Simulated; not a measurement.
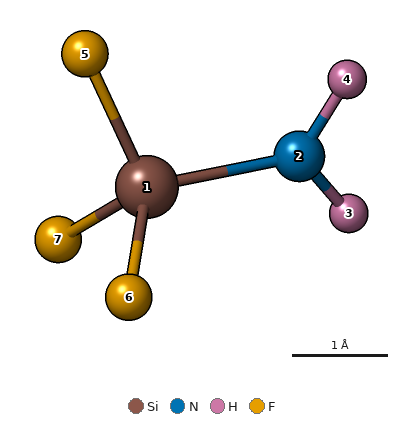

Figure 1. The input geometry (ball-and-stick view, seen at a tilt; atoms are numbered from 1 in the order of the input). Bond lengths as drawn: F–Si 1.67 Å, H–N 1.01 Å and N–Si 1.71 Å.

## Run report: SiNH₂F₃, molecular dynamics (part 1 of 5)

The run: molecular dynamics of SiNH₂F₃. Method and program: RKS B3LYP-D4/6-31G.

It belongs to a series of runs on one base structure; here: dynamics from the start. Figures and captions count atoms from 1; the log counts them from 0 in places.

Input file
```yaml
crystal:
  periodic: [false, false, false]
  atoms:
    - { symbol: Si, position_ang: [-0.016219, 0.008685, 0.085921] }
    - { symbol: "N", position_ang: [0.009557, -0.016674, 1.794722] }
    - { symbol: H, position_ang: [-0.786296, -0.275901, 2.356753] }
    - { symbol: H, position_ang: [0.831009, 0.2462, 2.317723] }
    - { symbol: F, position_ang: [1.555594, 0.032119, -0.463773] }
    - { symbol: F, position_ang: [-0.772361, 1.316124, -0.621558] }
    - { symbol: F, position_ang: [-0.819684, -1.310552, -0.538287] }
basis:
  gaussian: { orbitals: "6-31G" }
hamiltonian:
  xc: b3lyp
  dispersion: d4
md:
  timestep: 0.25
  n_steps: 250
  ensemble: nve
  temperature: 300.0
  initial_velocities: maxwell_boltzmann
  seed: 511515
```

Run on 1 thread of Arm Neoverse V1, 24 GiB of memory available, shared host.

Launched with:
```bash
dft run input.yaml --threads 1 --pin off --max-ram 2048MiB --backend cpu --events-out ev --progress --plain --runs-dir out
```

What the program printed
```
Engine: dft, aarch64-unknown-linux-gnu
Functional definition: B3LYP
  parameter a0 = 0.2
  parameter ax = 0.72
  parameter ac = 0.81
  exchange = (1 - a0 - ax)*slater_x + ax*b88_x + a0*exact_x
  correlation = (1 - ac)*vwn_rpa_c + ac*lyp_c
636 factors; integrals over basis functions are off by at most 1.6e-4 eV
mean field evaluation 1: about -17543.6754 eV, gradient 7.0e1 eV
mean field evaluation 2: about -17534.8896 eV, gradient 9.8e1 eV
mean field evaluation 4: about -17552.4490 eV, gradient 1.9e0 eV
mean field evaluation 8: about -17552.4541 eV, gradient 3.7e-2 eV
mean field -17552.45406880 eV, -645.0407895477 hartree, gradient 1.2e-5 eV, S^2 0.000000; 0 other end points of the search recorded, 0 dependent functions left out
the calculation of the forces begins
reference -17552.45428333 eV, -645.0407974316 hartree; 25, 25 occupied and 28, 28 virtual orbitals, 636 factors
md step     0: t =     0.00 fs  T =   300.0 K  F+E_penalty+E_count = -17552.65787189 eV  E_kin = 0.193890 eV  conserved = -17552.46398189 eV  (24 SCF iters)
these checks for a lower state are left out or cut short: starts, cluster_reference, orbital_swaps, neighbouring_geometries, increment
636 factors; integrals over basis functions are off by at most 1.6e-4 eV
mean field evaluation 16: about -17552.4549 eV, gradient 2.6e-1 eV
mean field -17552.45332494 eV, -645.0407622113 hartree, gradient 2.1e-5 eV, S^2 0.000000; 0 other end points of the search recorded, 0 dependent functions left out
the calculation of the forces begins
reference -17552.45353948 eV, -645.0407700957 hartree; 25, 25 occupied and 28, 28 virtual orbitals, 636 factors
md step     1: t =     0.25 fs  T =   298.9 K  F+E_penalty+E_count = -17552.65716669 eV  E_kin = 0.193190 eV  conserved = -17552.46397619 eV  (20 SCF iters)
[... from here on the SCF iterations and repeated set-up lines of each step are left out, up to the last step ...]
md step     2: t =     0.50 fs  T =   295.9 K  F+E_penalty+E_count = -17552.65518029 eV  E_kin = 0.191217 eV  conserved = -17552.46396367 eV  (20 SCF iters)
md step     3: t =     0.75 fs  T =   291.1 K  F+E_penalty+E_count = -17552.65210581 eV  E_kin = 0.188160 eV  conserved = -17552.46394596 eV  (21 SCF iters)
md step     4: t =     1.00 fs  T =   285.2 K  F+E_penalty+E_count = -17552.64821967 eV  E_kin = 0.184294 eV  conserved = -17552.46392533 eV  (21 SCF iters)
md step     5: t =     1.25 fs  T =   278.4 K  F+E_penalty+E_count = -17552.64384668 eV  E_kin = 0.179943 eV  conserved = -17552.46390410 eV  (21 SCF iters)
md step     6: t =     1.50 fs  T =   271.5 K  F+E_penalty+E_count = -17552.63932268 eV  E_kin = 0.175438 eV  conserved = -17552.46388451 eV  (20 SCF iters)
md step     7: t =     1.75 fs  T =   264.7 K  F+E_penalty+E_count = -17552.63495850 eV  E_kin = 0.171090 eV  conserved = -17552.46386854 eV  (20 SCF iters)
md step     8: t =     2.00 fs  T =   258.6 K  F+E_penalty+E_count = -17552.63100865 eV  E_kin = 0.167151 eV  conserved = -17552.46385765 eV  (20 SCF iters)
md step     9: t =     2.25 fs  T =   253.4 K  F+E_penalty+E_count = -17552.62764723 eV  E_kin = 0.163794 eV  conserved = -17552.46385281 eV  (20 SCF iters)
md step    10: t =     2.50 fs  T =   249.3 K  F+E_penalty+E_count = -17552.62495246 eV  E_kin = 0.161099 eV  conserved = -17552.46385388 eV  (20 SCF iters)
md step    11: t =     2.75 fs  T =   246.1 K  F+E_penalty+E_count = -17552.62290337 eV  E_kin = 0.159042 eV  conserved = -17552.46386149 eV  (20 SCF iters)
md step    12: t =     3.00 fs  T =   243.7 K  F+E_penalty+E_count = -17552.62138192 eV  E_kin = 0.157508 eV  conserved = -17552.46387422 eV  (20 SCF iters)
md step    13: t =     3.25 fs  T =   241.8 K  F+E_penalty+E_count = -17552.62018921 eV  E_kin = 0.156299 eV  conserved = -17552.46389066 eV  (20 SCF iters)
md step    14: t =     3.50 fs  T =   240.1 K  F+E_penalty+E_count = -17552.61906741 eV  E_kin = 0.155158 eV  conserved = -17552.46390894 eV  (20 SCF iters)
md step    15: t =     3.75 fs  T =   238.0 K  F+E_penalty+E_count = -17552.61772869 eV  E_kin = 0.153802 eV  conserved = -17552.46392705 eV  (20 SCF iters)
md step    16: t =     4.00 fs  T =   235.1 K  F+E_penalty+E_count = -17552.61588802 eV  E_kin = 0.151945 eV  conserved = -17552.46394306 eV  (20 SCF iters)
md step    17: t =     4.25 fs  T =   231.1 K  F+E_penalty+E_count = -17552.61329690 eV  E_kin = 0.149342 eV  conserved = -17552.46395480 eV  (20 SCF iters)
md step    18: t =     4.50 fs  T =   225.6 K  F+E_penalty+E_count = -17552.60977630 eV  E_kin = 0.145816 eV  conserved = -17552.46396053 eV  (20 SCF iters)
md step    19: t =     4.75 fs  T =   218.6 K  F+E_penalty+E_count = -17552.60524382 eV  E_kin = 0.141285 eV  conserved = -17552.46395907 eV  (20 SCF iters)
md step    20: t =     5.00 fs  T =   210.1 K  F+E_penalty+E_count = -17552.59973212 eV  E_kin = 0.135782 eV  conserved = -17552.46394992 eV  (20 SCF iters)
md step    21: t =     5.25 fs  T =   200.3 K  F+E_penalty+E_count = -17552.59339531 eV  E_kin = 0.129462 eV  conserved = -17552.46393361 eV  (20 SCF iters)
md step    22: t =     5.50 fs  T =   189.7 K  F+E_penalty+E_count = -17552.58650008 eV  E_kin = 0.122588 eV  conserved = -17552.46391161 eV  (20 SCF iters)
md step    23: t =     5.75 fs  T =   178.7 K  F+E_penalty+E_count = -17552.57940116 eV  E_kin = 0.115515 eV  conserved = -17552.46388645 eV  (24 SCF iters)
md step    24: t =     6.00 fs  T =   168.1 K  F+E_penalty+E_count = -17552.57250202 eV  E_kin = 0.108640 eV  conserved = -17552.46386156 eV  (20 SCF iters)
md step    25: t =     6.25 fs  T =   158.4 K  F+E_penalty+E_count = -17552.56620380 eV  E_kin = 0.102364 eV  conserved = -17552.46383974 eV  (20 SCF iters)
md step    26: t =     6.50 fs  T =   150.1 K  F+E_penalty+E_count = -17552.56085352 eV  E_kin = 0.097029 eV  conserved = -17552.46382440 eV  (20 SCF iters)
md step    27: t =     6.75 fs  T =   143.7 K  F+E_penalty+E_count = -17552.55669416 eV  E_kin = 0.092876 eV  conserved = -17552.46381782 eV  (17 SCF iters)
md step    28: t =     7.00 fs  T =   139.3 K  F+E_penalty+E_count = -17552.55382997 eV  E_kin = 0.090009 eV  conserved = -17552.46382091 eV  (20 SCF iters)
md step    29: t =     7.25 fs  T =   136.7 K  F+E_penalty+E_count = -17552.55221195 eV  E_kin = 0.088379 eV  conserved = -17552.46383310 eV  (21 SCF iters)
md step    30: t =     7.50 fs  T =   135.8 K  F+E_penalty+E_count = -17552.55164682 eV  E_kin = 0.087794 eV  conserved = -17552.46385239 eV  (22 SCF iters)
md step    31: t =     7.75 fs  T =   136.1 K  F+E_penalty+E_count = -17552.55182826 eV  E_kin = 0.087953 eV  conserved = -17552.46387574 eV  (20 SCF iters)
md step    32: t =     8.00 fs  T =   136.9 K  F+E_penalty+E_count = -17552.55238446 eV  E_kin = 0.088485 eV  conserved = -17552.46389959 eV  (20 SCF iters)
md step    33: t =     8.25 fs  T =   137.7 K  F+E_penalty+E_count = -17552.55293389 eV  E_kin = 0.089013 eV  conserved = -17552.46392060 eV  (20 SCF iters)
md step    34: t =     8.50 fs  T =   138.0 K  F+E_penalty+E_count = -17552.55313919 eV  E_kin = 0.089203 eV  conserved = -17552.46393596 eV  (20 SCF iters)
md step    35: t =     8.75 fs  T =   137.4 K  F+E_penalty+E_count = -17552.55275134 eV  E_kin = 0.088808 eV  conserved = -17552.46394346 eV  (20 SCF iters)
md step    36: t =     9.00 fs  T =   135.7 K  F+E_penalty+E_count = -17552.55164017 eV  E_kin = 0.087697 eV  conserved = -17552.46394313 eV  (20 SCF iters)
md step    37: t =     9.25 fs  T =   132.9 K  F+E_penalty+E_count = -17552.54980334 eV  E_kin = 0.085868 eV  conserved = -17552.46393510 eV  (20 SCF iters)
md step    38: t =     9.50 fs  T =   129.1 K  F+E_penalty+E_count = -17552.54736111 eV  E_kin = 0.083440 eV  conserved = -17552.46392077 eV  (20 SCF iters)
md step    39: t =     9.75 fs  T =   124.8 K  F+E_penalty+E_count = -17552.54453475 eV  E_kin = 0.080633 eV  conserved = -17552.46390217 eV  (20 SCF iters)
md step    40: t =    10.00 fs  T =   120.3 K  F+E_penalty+E_count = -17552.54161476 eV  E_kin = 0.077733 eV  conserved = -17552.46388168 eV  (20 SCF iters)
md step    41: t =    10.25 fs  T =   116.1 K  F+E_penalty+E_count = -17552.53892334 eV  E_kin = 0.075062 eV  conserved = -17552.46386171 eV  (20 SCF iters)
md step    42: t =    10.50 fs  T =   112.8 K  F+E_penalty+E_count = -17552.53677612 eV  E_kin = 0.072932 eV  conserved = -17552.46384443 eV  (20 SCF iters)
md step    43: t =    10.75 fs  T =   110.8 K  F+E_penalty+E_count = -17552.53544702 eV  E_kin = 0.071615 eV  conserved = -17552.46383163 eV  (20 SCF iters)
md step    44: t =    11.00 fs  T =   110.3 K  F+E_penalty+E_count = -17552.53513986 eV  E_kin = 0.071315 eV  conserved = -17552.46382449 eV  (20 SCF iters)
md step    45: t =    11.25 fs  T =   111.6 K  F+E_penalty+E_count = -17552.53596860 eV  E_kin = 0.072145 eV  conserved = -17552.46382364 eV  (20 SCF iters)
md step    46: t =    11.50 fs  T =   114.7 K  F+E_penalty+E_count = -17552.53794757 eV  E_kin = 0.074119 eV  conserved = -17552.46382903 eV  (20 SCF iters)
md step    47: t =    11.75 fs  T =   119.4 K  F+E_penalty+E_count = -17552.54099168 eV  E_kin = 0.077152 eV  conserved = -17552.46384004 eV  (25 SCF iters)
md step    48: t =    12.00 fs  T =   125.4 K  F+E_penalty+E_count = -17552.54492641 eV  E_kin = 0.081070 eV  conserved = -17552.46385599 eV  (20 SCF iters)
md step    49: t =    12.25 fs  T =   132.5 K  F+E_penalty+E_count = -17552.54950392 eV  E_kin = 0.085629 eV  conserved = -17552.46387476 eV  (20 SCF iters)
md step    50: t =    12.50 fs  T =   140.1 K  F+E_penalty+E_count = -17552.55442860 eV  E_kin = 0.090534 eV  conserved = -17552.46389466 eV  (20 SCF iters)
md step    51: t =    12.75 fs  T =   147.7 K  F+E_penalty+E_count = -17552.55938477 eV  E_kin = 0.095471 eV  conserved = -17552.46391396 eV  (20 SCF iters)
md step    52: t =    13.00 fs  T =   154.9 K  F+E_penalty+E_count = -17552.56406684 eV  E_kin = 0.100136 eV  conserved = -17552.46393071 eV  (20 SCF iters)
md step    53: t =    13.25 fs  T =   161.3 K  F+E_penalty+E_count = -17552.56821025 eV  E_kin = 0.104267 eV  conserved = -17552.46394323 eV  (21 SCF iters)
md step    54: t =    13.50 fs  T =   166.6 K  F+E_penalty+E_count = -17552.57161944 eV  E_kin = 0.107669 eV  conserved = -17552.46395008 eV  (20 SCF iters)
md step    55: t =    13.75 fs  T =   170.6 K  F+E_penalty+E_count = -17552.57419068 eV  E_kin = 0.110241 eV  conserved = -17552.46395018 eV  (20 SCF iters)
md step    56: t =    14.00 fs  T =   173.3 K  F+E_penalty+E_count = -17552.57592717 eV  E_kin = 0.111984 eV  conserved = -17552.46394331 eV  (20 SCF iters)
md step    57: t =    14.25 fs  T =   174.9 K  F+E_penalty+E_count = -17552.57694240 eV  E_kin = 0.113012 eV  conserved = -17552.46393003 eV  (20 SCF iters)
md step    58: t =    14.50 fs  T =   175.7 K  F+E_penalty+E_count = -17552.57745052 eV  E_kin = 0.113539 eV  conserved = -17552.46391180 eV  (21 SCF iters)
md step    59: t =    14.75 fs  T =   176.2 K  F+E_penalty+E_count = -17552.57774251 eV  E_kin = 0.113852 eV  conserved = -17552.46389097 eV  (21 SCF iters)
md step    60: t =    15.00 fs  T =   176.8 K  F+E_penalty+E_count = -17552.57814903 eV  E_kin = 0.114279 eV  conserved = -17552.46387041 eV  (20 SCF iters)
md step    61: t =    15.25 fs  T =   178.2 K  F+E_penalty+E_count = -17552.57899467 eV  E_kin = 0.115141 eV  conserved = -17552.46385332 eV  (21 SCF iters)
md step    62: t =    15.50 fs  T =   180.6 K  F+E_penalty+E_count = -17552.58054871 eV  E_kin = 0.116706 eV  conserved = -17552.46384242 eV  (20 SCF iters)
md step    63: t =    15.75 fs  T =   184.3 K  F+E_penalty+E_count = -17552.58298160 eV  E_kin = 0.119142 eV  conserved = -17552.46383972 eV  (20 SCF iters)
md step    64: t =    16.00 fs  T =   189.5 K  F+E_penalty+E_count = -17552.58633409 eV  E_kin = 0.122488 eV  conserved = -17552.46384599 eV  (21 SCF iters)
md step    65: t =    16.25 fs  T =   196.0 K  F+E_penalty+E_count = -17552.59050567 eV  E_kin = 0.126645 eV  conserved = -17552.46386055 eV  (20 SCF iters)
md step    66: t =    16.50 fs  T =   203.3 K  F+E_penalty+E_count = -17552.59526511 eV  E_kin = 0.131384 eV  conserved = -17552.46388135 eV  (20 SCF iters)
md step    67: t =    16.75 fs  T =   211.0 K  F+E_penalty+E_count = -17552.60028168 eV  E_kin = 0.136376 eV  conserved = -17552.46390553 eV  (20 SCF iters)
md step    68: t =    17.00 fs  T =   218.5 K  F+E_penalty+E_count = -17552.60517129 eV  E_kin = 0.141242 eV  conserved = -17552.46392970 eV  (21 SCF iters)
md step    69: t =    17.25 fs  T =   225.3 K  F+E_penalty+E_count = -17552.60954976 eV  E_kin = 0.145599 eV  conserved = -17552.46395055 eV  (20 SCF iters)
md step    70: t =    17.50 fs  T =   230.7 K  F+E_penalty+E_count = -17552.61308442 eV  E_kin = 0.149119 eV  conserved = -17552.46396545 eV  (20 SCF iters)
md step    71: t =    17.75 fs  T =   234.5 K  F+E_penalty+E_count = -17552.61553569 eV  E_kin = 0.151563 eV  conserved = -17552.46397263 eV  (20 SCF iters)
md step    72: t =    18.00 fs  T =   236.4 K  F+E_penalty+E_count = -17552.61678388 eV  E_kin = 0.152812 eV  conserved = -17552.46397169 eV  (24 SCF iters)
md step    73: t =    18.25 fs  T =   236.5 K  F+E_penalty+E_count = -17552.61683776 eV  E_kin = 0.152874 eV  conserved = -17552.46396328 eV  (20 SCF iters)
md step    74: t =    18.50 fs  T =   235.0 K  F+E_penalty+E_count = -17552.61582595 eV  E_kin = 0.151877 eV  conserved = -17552.46394879 eV  (20 SCF iters)
md step    75: t =    18.75 fs  T =   232.2 K  F+E_penalty+E_count = -17552.61397448 eV  E_kin = 0.150044 eV  conserved = -17552.46393030 eV  (22 SCF iters)
md step    76: t =    19.00 fs  T =   228.5 K  F+E_penalty+E_count = -17552.61157397 eV  E_kin = 0.147664 eV  conserved = -17552.46391021 eV  (21 SCF iters)
md step    77: t =    19.25 fs  T =   224.4 K  F+E_penalty+E_count = -17552.60894187 eV  E_kin = 0.145051 eV  conserved = -17552.46389089 eV  (21 SCF iters)
md step    78: t =    19.50 fs  T =   220.5 K  F+E_penalty+E_count = -17552.60638465 eV  E_kin = 0.142510 eV  conserved = -17552.46387445 eV  (21 SCF iters)
md step    79: t =    19.75 fs  T =   217.1 K  F+E_penalty+E_count = -17552.60416369 eV  E_kin = 0.140302 eV  conserved = -17552.46386213 eV  (21 SCF iters)
md step    80: t =    20.00 fs  T =   214.5 K  F+E_penalty+E_count = -17552.60247045 eV  E_kin = 0.138615 eV  conserved = -17552.46385577 eV  (21 SCF iters)
md step    81: t =    20.25 fs  T =   212.8 K  F+E_penalty+E_count = -17552.60140735 eV  E_kin = 0.137552 eV  conserved = -17552.46385570 eV  (22 SCF iters)
md step    82: t =    20.50 fs  T =   212.2 K  F+E_penalty+E_count = -17552.60098119 eV  E_kin = 0.137120 eV  conserved = -17552.46386107 eV  (21 SCF iters)
md step    83: t =    20.75 fs  T =   212.3 K  F+E_penalty+E_count = -17552.60110770 eV  E_kin = 0.137236 eV  conserved = -17552.46387146 eV  (21 SCF iters)
md step    84: t =    21.00 fs  T =   213.1 K  F+E_penalty+E_count = -17552.60162212 eV  E_kin = 0.137736 eV  conserved = -17552.46388566 eV  (21 SCF iters)
md step    85: t =    21.25 fs  T =   214.1 K  F+E_penalty+E_count = -17552.60229871 eV  E_kin = 0.138397 eV  conserved = -17552.46390208 eV  (20 SCF iters)
md step    86: t =    21.50 fs  T =   215.0 K  F+E_penalty+E_count = -17552.60287581 eV  E_kin = 0.138957 eV  conserved = -17552.46391919 eV  (20 SCF iters)
md step    87: t =    21.75 fs  T =   215.3 K  F+E_penalty+E_count = -17552.60308278 eV  E_kin = 0.139148 eV  conserved = -17552.46393446 eV  (21 SCF iters)
md step    88: t =    22.00 fs  T =   214.6 K  F+E_penalty+E_count = -17552.60267226 eV  E_kin = 0.138725 eV  conserved = -17552.46394702 eV  (20 SCF iters)
md step    89: t =    22.25 fs  T =   212.7 K  F+E_penalty+E_count = -17552.60144556 eV  E_kin = 0.137491 eV  conserved = -17552.46395438 eV  (20 SCF iters)
md step    90: t =    22.50 fs  T =   209.4 K  F+E_penalty+E_count = -17552.59928223 eV  E_kin = 0.135326 eV  conserved = -17552.46395653 eV  (20 SCF iters)
md step    91: t =    22.75 fs  T =   204.6 K  F+E_penalty+E_count = -17552.59615529 eV  E_kin = 0.132204 eV  conserved = -17552.46395167 eV  (20 SCF iters)
md step    92: t =    23.00 fs  T =   198.4 K  F+E_penalty+E_count = -17552.59214555 eV  E_kin = 0.128205 eV  conserved = -17552.46394014 eV  (20 SCF iters)
md step    93: t =    23.25 fs  T =   191.1 K  F+E_penalty+E_count = -17552.58743890 eV  E_kin = 0.123516 eV  conserved = -17552.46392283 eV  (21 SCF iters)
md step    94: t =    23.50 fs  T =   183.2 K  F+E_penalty+E_count = -17552.58231200 eV  E_kin = 0.118411 eV  conserved = -17552.46390149 eV  (20 SCF iters)
md step    95: t =    23.75 fs  T =   175.2 K  F+E_penalty+E_count = -17552.57710366 eV  E_kin = 0.113225 eV  conserved = -17552.46387866 eV  (20 SCF iters)
md step    96: t =    24.00 fs  T =   167.6 K  F+E_penalty+E_count = -17552.57217460 eV  E_kin = 0.108317 eV  conserved = -17552.46385743 eV  (25 SCF iters)
md step    97: t =    24.25 fs  T =   160.9 K  F+E_penalty+E_count = -17552.56785966 eV  E_kin = 0.104019 eV  conserved = -17552.46384077 eV  (21 SCF iters)
md step    98: t =    24.50 fs  T =   155.6 K  F+E_penalty+E_count = -17552.56442038 eV  E_kin = 0.100589 eV  conserved = -17552.46383129 eV  (22 SCF iters)
md step    99: t =    24.75 fs  T =   151.9 K  F+E_penalty+E_count = -17552.56200506 eV  E_kin = 0.098175 eV  conserved = -17552.46383054 eV  (18 SCF iters)
md step   100: t =    25.00 fs  T =   149.8 K  F+E_penalty+E_count = -17552.56062488 eV  E_kin = 0.096786 eV  conserved = -17552.46383875 eV  (19 SCF iters)
md step   101: t =    25.25 fs  T =   149.0 K  F+E_penalty+E_count = -17552.56015008 eV  E_kin = 0.096296 eV  conserved = -17552.46385410 eV  (21 SCF iters)
md step   102: t =    25.50 fs  T =   149.2 K  F+E_penalty+E_count = -17552.56033126 eV  E_kin = 0.096456 eV  conserved = -17552.46387530 eV  (22 SCF iters)
md step   103: t =    25.75 fs  T =   150.0 K  F+E_penalty+E_count = -17552.56083426 eV  E_kin = 0.096936 eV  conserved = -17552.46389854 eV  (22 SCF iters)
md step   104: t =    26.00 fs  T =   150.7 K  F+E_penalty+E_count = -17552.56129340 eV  E_kin = 0.097373 eV  conserved = -17552.46392042 eV  (20 SCF iters)
md step   105: t =    26.25 fs  T =   150.7 K  F+E_penalty+E_count = -17552.56136501 eV  E_kin = 0.097427 eV  conserved = -17552.46393764 eV  (21 SCF iters)
md step   106: t =    26.50 fs  T =   149.8 K  F+E_penalty+E_count = -17552.56077712 eV  E_kin = 0.096829 eV  conserved = -17552.46394799 eV  (20 SCF iters)
md step   107: t =    26.75 fs  T =   147.6 K  F+E_penalty+E_count = -17552.55936560 eV  E_kin = 0.095415 eV  conserved = -17552.46395042 eV  (20 SCF iters)
md step   108: t =    27.00 fs  T =   144.1 K  F+E_penalty+E_count = -17552.55709277 eV  E_kin = 0.093148 eV  conserved = -17552.46394473 eV  (20 SCF iters)
md step   109: t =    27.25 fs  T =   139.4 K  F+E_penalty+E_count = -17552.55404812 eV  E_kin = 0.090116 eV  conserved = -17552.46393204 eV  (21 SCF iters)
md step   110: t =    27.50 fs  T =   133.9 K  F+E_penalty+E_count = -17552.55043124 eV  E_kin = 0.086517 eV  conserved = -17552.46391439 eV  (20 SCF iters)
md step   111: t =    27.75 fs  T =   127.8 K  F+E_penalty+E_count = -17552.54652107 eV  E_kin = 0.082627 eV  conserved = -17552.46389391 eV  (22 SCF iters)
md step   112: t =    28.00 fs  T =   121.9 K  F+E_penalty+E_count = -17552.54263876 eV  E_kin = 0.078765 eV  conserved = -17552.46387374 eV  (22 SCF iters)
md step   113: t =    28.25 fs  T =   116.4 K  F+E_penalty+E_count = -17552.53910509 eV  E_kin = 0.075249 eV  conserved = -17552.46385599 eV  (21 SCF iters)
md step   114: t =    28.50 fs  T =   112.0 K  F+E_penalty+E_count = -17552.53620335 eV  E_kin = 0.072361 eV  conserved = -17552.46384258 eV  (19 SCF iters)
md step   115: t =    28.75 fs  T =   108.8 K  F+E_penalty+E_count = -17552.53414790 eV  E_kin = 0.070313 eV  conserved = -17552.46383486 eV  (19 SCF iters)
md step   116: t =    29.00 fs  T =   107.1 K  F+E_penalty+E_count = -17552.53306264 eV  E_kin = 0.069229 eV  conserved = -17552.46383345 eV  (19 SCF iters)
md step   117: t =    29.25 fs  T =   107.0 K  F+E_penalty+E_count = -17552.53297091 eV  E_kin = 0.069133 eV  conserved = -17552.46383826 eV  (18 SCF iters)
md step   118: t =    29.50 fs  T =   108.2 K  F+E_penalty+E_count = -17552.53379643 eV  E_kin = 0.069948 eV  conserved = -17552.46384857 eV  (19 SCF iters)
md step   119: t =    29.75 fs  T =   110.6 K  F+E_penalty+E_count = -17552.53537462 eV  E_kin = 0.071511 eV  conserved = -17552.46386328 eV  (21 SCF iters)
md step   120: t =    30.00 fs  T =   113.9 K  F+E_penalty+E_count = -17552.53747145 eV  E_kin = 0.073591 eV  conserved = -17552.46388068 eV  (22 SCF iters)
```

Timing: the B3LYP-D4/6-31G dynamics run behind this (7 atoms in its input) needed 8.3 min of wall time on one thread of Arm Neoverse V1. The machine was shared, and the program was a development build.
